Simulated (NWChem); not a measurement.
**A workflow on the pair LiBr···CH2F2**

Aim: the energy (singlet CH2BrF2Li, TPSS/cc-pVDZ), then a single-point energy (singlet LiBr, TPSS/cc-pVDZ), then the energy (singlet CH2F2, TPSS/cc-pVDZ), then the energy (singlet LiBr, TPSS/cc-pVDZ), then the energy (singlet CH2F2, TPSS/cc-pVDZ) of CH2BrF2Li and its partners. 

The calculation is run with NWChem 7.3.0.

### 1 The structure to begin with

The species is CH2BrF2Li (7 atoms), meant as a singlet with charge 0. The two molecules were placed rigidly side by side, at 0.8 times their contact distance; the pair isn't optimised.

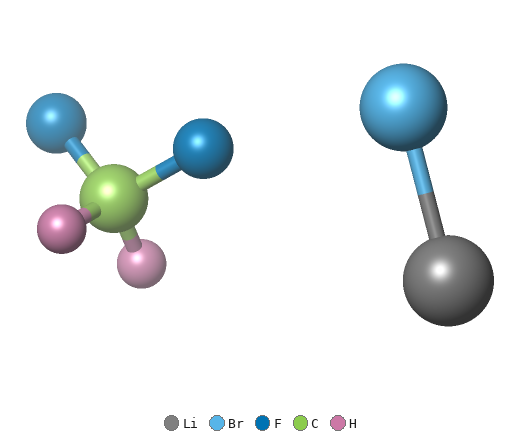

Viewed from a chosen angle; lithium grey, bromine blue, fluorine blue, carbon green, hydrogen pink.

### 2 The energy at TPSS/cc-pVDZ (run 1)

input.nw

```
START input
TITLE "CH2BrF2Li TPSS"
memory 2200 mb

GEOMETRY units angstrom noautosym nocenter noautoz
  Li    -0.925000     0.307800    -0.478100
  Br     0.925000    -0.307800     0.478100
  F      0.045360     0.417940     2.883810
  C     -0.690430     0.928400     3.895960
  F      0.144660     1.303930     4.889960
  H     -1.224380     1.810750     3.532740
  H     -1.358500     0.149180     4.273210
END

BASIS spherical bse
  Li library cc-pVDZ
  Br library cc-pVDZ
  F library cc-pVDZ
  C library cc-pVDZ
  H library cc-pVDZ
END

DFT
  xc xtpss03 ctpss03
  grid fine
  convergence energy 1e-08
  iterations 100
  mulliken
  print low
END

TASK dft
```

Started as:

```bash
$ nwchem input.nw > input.out
```

Standard output:

```text
[...]
 d= 0,ls=0.0,diis     1  -2820.5087774652 -3.07D+03  1.69D-02  1.09D+00     7.1
[...]
 d= 0,ls=0.0,diis    10  -2820.6355354299 -2.64D-09  4.48D-07  4.36D-09    46.0
         Total DFT energy =    -2820.635535429901
      One electron energy =    -4417.799503363670
           Coulomb energy =     1470.877579341743
    Exchange-Corr. energy =     -120.305506077152
 Nuclear repulsion energy =      246.591894669179
[...]
      Total Density - Mulliken Population Analysis
     ---------------------------------------------
    Atom       Charge   Shell Charges
 -----------   ------   -------------------------------------------------------
    1 Li   3     2.73   2.00  0.20 -0.01  0.38  0.04  0.10
    2 Br  35    35.30   2.00  2.00  2.03  1.05  0.83  6.00  6.01  2.69  2.68  9.94  0.07
    3 F    9     9.16   2.01  0.91  1.00  3.33  1.92  0.01
    4 C    6     5.64   2.01  0.71  0.30  1.95  0.48  0.19
    5 F    9     9.20   2.01  0.90  1.00  3.33  1.96  0.01
    6 H    1     0.99   0.79  0.18  0.03
    7 H    1     0.98   0.78  0.17  0.03
[...]
```

Run time: 47 s. Hardware: 1 thread of Intel Xeon 6975P-C (Granite Rapids), shared host; peak memory 0.11 GiB.

### 3 LiBr: the energy at TPSS/cc-pVDZ (run 2)

geom.nw

```
start geom
title "BrLi"
memory 2200 mb
geometry units angstrom noautosym nocenter noautoz
 Li   -0.925000    0.307800   -0.478100
 Br    0.925000   -0.307800    0.478100
end
basis "ao basis" spherical bse
 * library cc-pVDZ
end
dft
 xc xtpss03 ctpss03
 grid fine
 convergence energy 1e-08
 maxiter 100
 mulliken
 print low
end
task dft energy
```

Started as:

```bash
$ nwchem geom.nw > geom.out
```

Standard output:

```text
[...]
 d= 0,ls=0.0,diis     1  -2581.6072923919 -2.61D+03  2.00D-02  2.48D-01     3.7
[...]
 d= 0,ls=0.0,diis     8  -2581.6354559642  4.09D-11  5.40D-07  6.80D-10    17.1
         Total DFT energy =    -2581.635455964162
      One electron energy =    -3645.064835511515
           Coulomb energy =     1130.973845013853
    Exchange-Corr. energy =      -93.131126297409
 Nuclear repulsion energy =       25.586660830910
[...]
      Total Density - Mulliken Population Analysis
     ---------------------------------------------
    Atom       Charge   Shell Charges
 -----------   ------   -------------------------------------------------------
    1 Li   3     2.69   2.00  0.19 -0.01  0.36  0.04  0.10
    2 Br  35    35.31   2.00  2.00  2.03  1.05  0.83  6.00  6.01  2.69  2.70  9.94  0.07
[...]
```

It took 18 s on 1 thread of Intel Xeon 6975P-C (Granite Rapids), shared host; peak memory 0.1 GiB.

### 4 CH2F2: a single-point energy at TPSS/cc-pVDZ (run 3)

ch2f2.nw

```
start ch2f2
title "CH2F2 TPSS"
memory stack 880 mb heap 220 mb global 1100 mb
geometry units angstrom noautosym nocenter noautoz
   F     0.045360    0.417940    2.883810
   C    -0.690430    0.928400    3.895960
   F     0.144660    1.303930    4.889960
   H    -1.224380    1.810750    3.532740
   H    -1.358500    0.149180    4.273210
end
basis spherical bse
   * library cc-pVDZ
end
dft
   xc xtpss03 ctpss03
   grid fine
   convergence energy 1e-08
   iterations 100
   mulliken
   print low
end
task dft energy
```

Started as:

```bash
$ nwchem ch2f2.nw > ch2f2.out
```

Standard output:

```text
[...]
 d= 0,ls=0.0,diis     1   -238.9225163533 -3.16D+02  2.21D-02  7.89D-01     0.6
[...]
 d= 0,ls=0.0,diis     7   -239.0127653860 -8.73D-09  9.02D-07  1.64D-09     3.1
         Total DFT energy =     -239.012765385979
      One electron energy =     -485.019630505521
           Coulomb energy =      195.707905623753
    Exchange-Corr. energy =      -27.169068753143
 Nuclear repulsion energy =       77.468028248932
[...]
      Total Density - Mulliken Population Analysis
     ---------------------------------------------
    Atom       Charge   Shell Charges
 -----------   ------   -------------------------------------------------------
    1 F    9     9.20   2.01  0.90  1.00  3.33  1.96  0.01
    2 C    6     5.64   2.01  0.71  0.30  1.95  0.48  0.19
    3 F    9     9.20   2.01  0.90  1.00  3.33  1.96  0.01
    4 H    1     0.98   0.78  0.17  0.03
    5 H    1     0.98   0.78  0.17  0.03
[...]
```

Wall time 3.9 s (1 thread of Intel Xeon 6975P-C (Granite Rapids), shared host); peak memory 0.11 GiB.

### 5 LiBr among ghost functions: the energy at TPSS/cc-pVDZ (with ghost functions) (run 4)

calc.nw

```
start calc
memory 2200 mb

geometry units angstroms noautosym nocenter noautoz
  Li   -0.925000    0.307800   -0.478100
  Br    0.925000   -0.307800    0.478100
  bqF      0.045360     0.417940     2.883810
  bqC     -0.690430     0.928400     3.895960
  bqF      0.144660     1.303930     4.889960
  bqH     -1.224380     1.810750     3.532740
  bqH     -1.358500     0.149180     4.273210
end

basis spherical bse
  Li library cc-pVDZ
  Br library cc-pVDZ
  bqF library F cc-pVDZ
  bqC library C cc-pVDZ
  bqH library H cc-pVDZ
end

dft
  xc xtpss03 ctpss03
  grid fine
  convergence energy 1e-08
  iterations 100
  mulliken
  print low
end

task dft energy
```

Started as:

```bash
$ nwchem calc.nw > calc.out
```

Standard output:

```text
[...]
 d= 0,ls=0.0,diis     1  -2581.6076146901 -2.61D+03  8.88D-03  2.50D-01     6.3
[...]
 d= 0,ls=0.0,diis     8  -2581.6358135528  3.14D-11  2.42D-07  6.89D-10    34.6
         Total DFT energy =    -2581.635813552755
      One electron energy =    -3645.051244466047
           Coulomb energy =     1130.959213894690
    Exchange-Corr. energy =      -93.130443812308
 Nuclear repulsion energy =       25.586660830910
[...]
      Total Density - Mulliken Population Analysis
     ---------------------------------------------
    Atom       Charge   Shell Charges
 -----------   ------   -------------------------------------------------------
    1 Li   3     2.69   2.00  0.20 -0.01  0.36  0.04  0.10
    2 Br  35    35.31   2.00  2.00  2.03  1.05  0.83  6.00  6.01  2.69  2.70  9.94  0.07
    3 X    0    -0.00   0.00  0.00 -0.00  0.00 -0.00 -0.00
    4 X    0     0.00  -0.00 -0.00  0.00 -0.00  0.00  0.00
    5 X    0    -0.00   0.00  0.00 -0.00  0.00 -0.00 -0.00
    6 X    0     0.00  -0.00  0.00 -0.00
    7 X    0     0.00  -0.00  0.00 -0.00
[...]
```

Wall time 35 s (1 thread of Intel Xeon 6975P-C (Granite Rapids), shared host); peak memory 0.11 GiB.

### 6 CH2F2 among ghost functions: a single-point energy at TPSS/cc-pVDZ (with ghost functions) (run 5)

job.nw

```
start job
title "CH2F2 energy"
memory stack 880 mb heap 220 mb global 1100 mb
geometry units atomic noautosym nocenter noautoz
  F    0.08571798   0.78979214   5.44961110
  C   -1.30472361   1.75442173   7.36229739
  F    0.27336778   2.46407059   9.24068516
  H   -2.31374287   3.42182158   6.67591107
  H   -2.56719294   0.28190934   8.07519657
  bqLi    -1.747997     0.581658    -0.903478
  bqBr     1.747997    -0.581658     0.903478
end
basis spherical bse
  F library cc-pVDZ
  C library cc-pVDZ
  H library cc-pVDZ
  bqLi library Li cc-pVDZ
  bqBr library Br cc-pVDZ
end
dft
  xc xtpss03 ctpss03
  mult 1
  grid fine
  convergence energy 1e-08
  iterations 100
  mulliken
  print low
end
task dft energy
```

Started as:

```bash
$ nwchem job.nw > job.out
```

Standard output:

```text
[...]
 d= 0,ls=0.0,diis     1   -238.9254443404 -3.16D+02  1.23D-02  7.89D-01     4.3
[...]
 d= 0,ls=0.0,diis    10   -239.0161585935 -1.04D-10  7.87D-08  1.46D-10    39.2
         Total DFT energy =     -239.016158593548
      One electron energy =     -484.932350371501
           Coulomb energy =      195.608075156981
    Exchange-Corr. energy =      -27.159906088369
 Nuclear repulsion energy =       77.468022709341
[...]
      Total Density - Mulliken Population Analysis
     ---------------------------------------------
    Atom       Charge   Shell Charges
 -----------   ------   -------------------------------------------------------
    1 F    9     9.18   2.01  0.90  1.00  3.33  1.93  0.01
    2 C    6     5.64   2.01  0.71  0.30  1.95  0.48  0.19
    3 F    9     9.20   2.01  0.90  1.00  3.33  1.95  0.01
    4 H    1     0.97   0.78  0.17  0.03
    5 H    1     0.97   0.78  0.17  0.03
    6 X    0     0.02   0.00  0.00  0.01  0.00  0.01  0.01
    7 X    0     0.01  -0.00 -0.00 -0.00 -0.00  0.00 -0.00 -0.00 -0.00  0.01 -0.00  0.00
[...]
```

It took 40 s on 1 thread of Intel Xeon 6975P-C (Granite Rapids), shared host; peak memory 0.11 GiB.

### 7 Outcome

```
                                                                                                                 quantity           value
                                                                                        run 1, TPSS/cc-pVDZ: total energy  -2820.63554 Eh
                                                                                                       LiBr: total energy  -2581.63546 Eh
                                                                                                      CH2F2: total energy   -239.01277 Eh
                                                                                 LiBr among ghost functions: total energy  -2581.63581 Eh
                                                                                CH2F2 among ghost functions: total energy   -239.01616 Eh
              interaction energy of the rigid parts LiBr and CH2F2 (parts in their own basis; closest atoms 2.66 Å apart)        0.345 eV
interaction energy of the rigid parts LiBr and CH2F2 (parts in the whole basis, counterpoise; closest atoms 2.66 Å apart)        0.447 eV
```

The interaction energy of the rigid parts LiBr and CH2F2 (parts in their own basis; closest atoms 2.66 Å apart) is 0.35 eV (33.3 kJ/mol): the parts repel at this shape. Without counterpoise this holds the superposition error of the basis. The interaction energy of the rigid parts LiBr and CH2F2 (parts in the whole basis, counterpoise; closest atoms 2.66 Å apart) is 0.45 eV (10.3 kcal/mol): the parts repel at this shape. The basis-set superposition error is 9.8 kJ/mol. Mulliken charges (CH2F2) run from -0.20 on F1 to +0.36 on C2; they depend strongly on the basis.
